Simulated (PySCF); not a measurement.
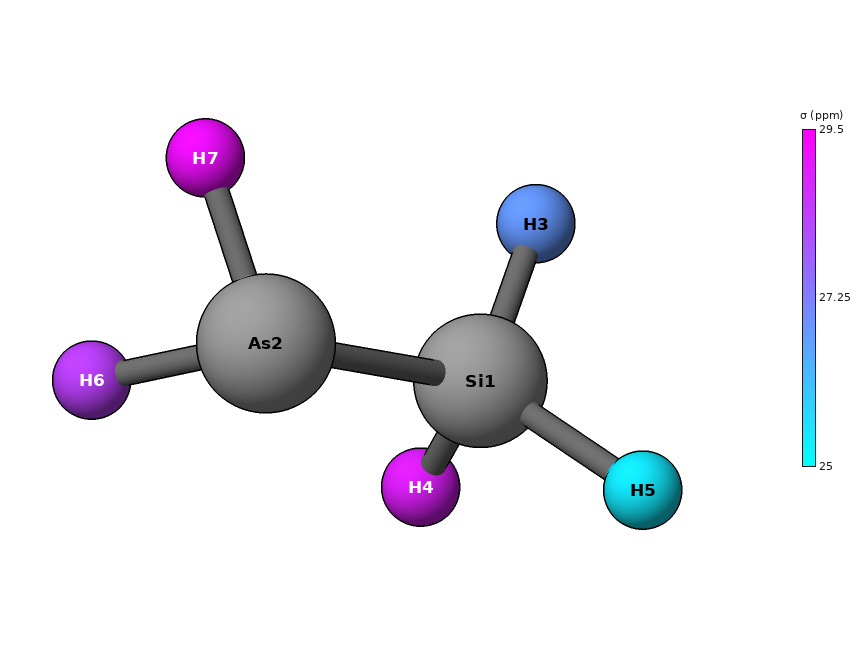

Atoms are coloured by their isotropic NMR shieldings (H only, the others grey). Geometry: a frame of a GFN2-xTB molecular-dynamics simulation, not a minimum. Method: GIAO PBE0/pcSseg-1 NMR shielding, non-relativistic, gas phase (PySCF 2.14.0).

Give the isotropic NMR shieldings of the H atoms atom by atom.

```
atom  σ (ppm)
  H3    26.80
  H4    28.95
  H5    25.36
  H6    28.36
  H7    29.25
```

The PBE0/pcSseg-1 NMR shielding run behind this (7 atoms in its input) took 9 s on one thread (processor not recorded).
